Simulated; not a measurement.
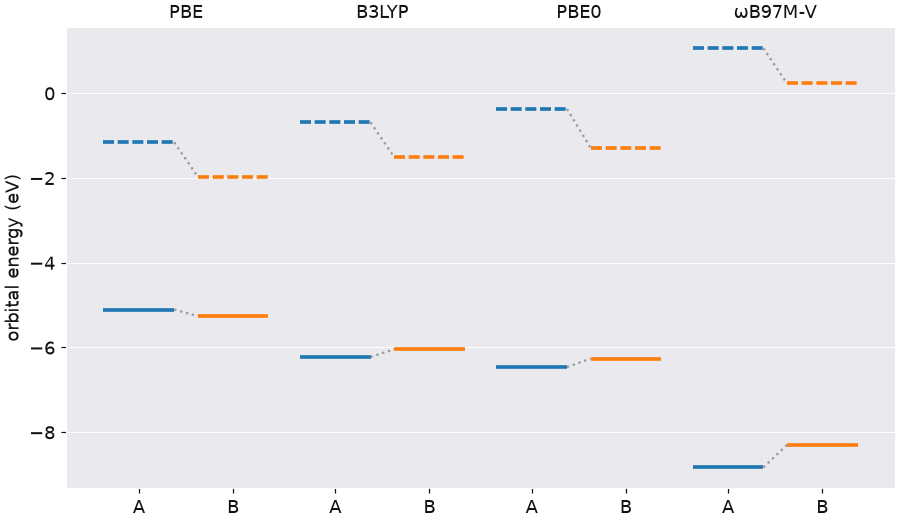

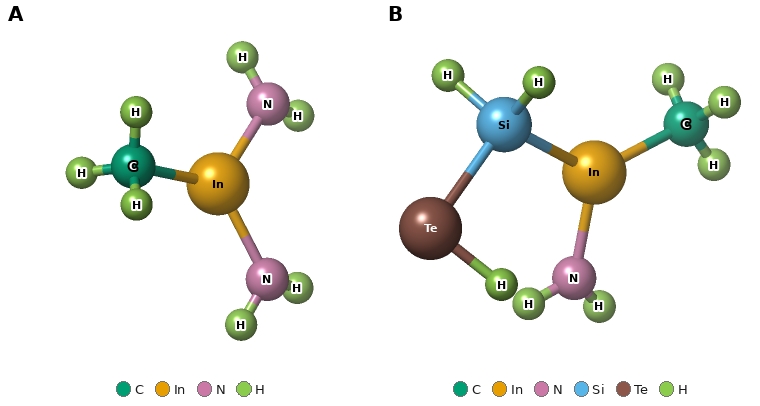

One change: A, CH₇InN₂ (SMILES [CH3][In]([NH2])[NH2]), becomes B, CH₈InNSiTe (SMILES [CH3][In]([NH2])[SiH2][TeH]). NH₂ on In is replaced by SiH₃Te (bound through Si). HOMO (solid) and LUMO (dashed) computed in def2-TZVPP at PBE0-D4/def2-TZVP geometries, both minima by their frequencies, gas phase. Empty levels above zero depend strongly on the basis.

Question: What does the change do to HOMO and LUMO?

Answer: PBE: the HOMO falls by 0.15 eV, the LUMO falls by 0.81 eV, and the separation goes from 3.95 to 3.29 eV. B3LYP: the HOMO rises by 0.18 eV, the LUMO falls by 0.82 eV, and the separation goes from 5.54 to 4.54 eV. PBE0: the HOMO rises by 0.20 eV, the LUMO falls by 0.92 eV, and the separation goes from 6.09 to 4.98 eV. ωB97M-V: the HOMO rises by 0.53 eV, the LUMO falls by 0.83 eV, and the separation goes from 9.90 to 8.53 eV.

Question: Do the functionals agree on the effect?

Answer: Not on every direction; the HOMO shift lies between −0.15 and 0.53 eV and the LUMO shift between −0.92 and −0.81 eV, while the separations themselves differ by up to 5.9 eV between functionals.

Note: core potentials past krypton; spin-orbit coupling is left out, and with In and Te it can shift these values; one conformer of each flexible molecule.
